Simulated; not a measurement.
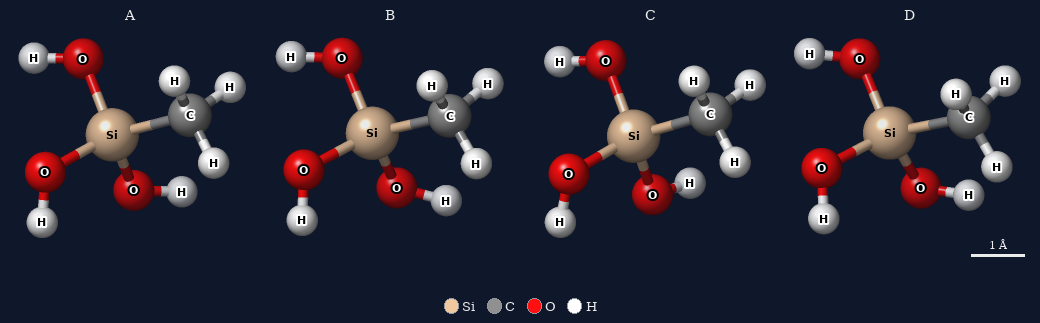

4 geometries from one relaxation of CH6O3Si, in shuffled order. Style: ball-and-stick. Shown at a tilt.

The run was meant to prepare an end point of a later path (reaction) calculation, from a guessed geometry; whether the relaxed structure still is that end point isn't judged here.

Level of theory: RKS PBE0-D4/def2-SVP. (no spin polarisation; force threshold 0.03 eV/Å; at most 50 steps)

Put them in the order of the run, from the start to the converged end.

Answer. D, B, A, C. They are steps 0, 2, 5, 12, at +0.210 eV, +0.083 eV, +0.025 eV relative to the last. The energy falls by 0.210 eV in 10 accepted moves (12 points after the start). Largest force component: 0.57 eV/Å at the start, 0.018 eV/Å at the end. The line search rejected the trial steps at points 7, 9 of the run, counted from 0. The forces were under the threshold at step 8 (counted from 0), but the run went on from there. The atom that moves furthest after the best rigid fit is an H atom (0.91 Å). Largest moves by element: H 0.91 Å, O 0.27 Å, Si 0.18 Å, C 0.17 Å. Among the contacts that change: C–Si 1.862 → 1.852 Å, O–Si 1.647 → 1.656 Å, H–O 0.968 → 0.961 Å, O–Si 1.661 → 1.666 Å. Among the angles between lasting bonds that change: Si–O–H 101.7° → 116.9°, C–Si–O 101.2° → 112.7°, O–Si–O 110.5° → 103.4°. Among other motions, groups turn about O–Si by about 60°, O–Si by about 35°, O–Si by about 25°. The run took 34 s on 2 threads of Arm Neoverse V1, on a shared host, peak memory 0.22 GiB.
